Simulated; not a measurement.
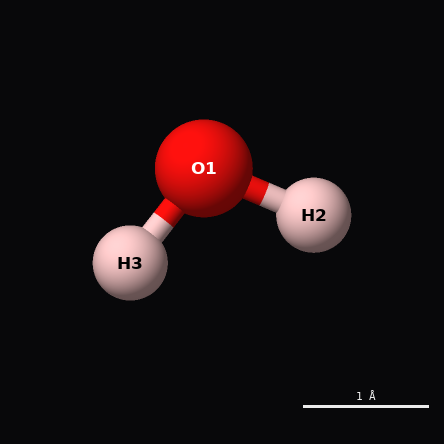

The atoms are numbered. The geometry was computed by an optimisation with PBE0-D4/def2-TZVP. No frequency run is at hand to confirm it as a minimum.

Estimate the angles H2–O1–H3.

| angle | degrees |
| --- | --- |
| H2–O1–H3 | 105.0 |

Time and hardware: the PBE0-D4/def2-TZVP relaxation behind this (3 atoms in its input) needed 0.65 s of wall time on 2 threads (processor not recorded). The program was a development build.
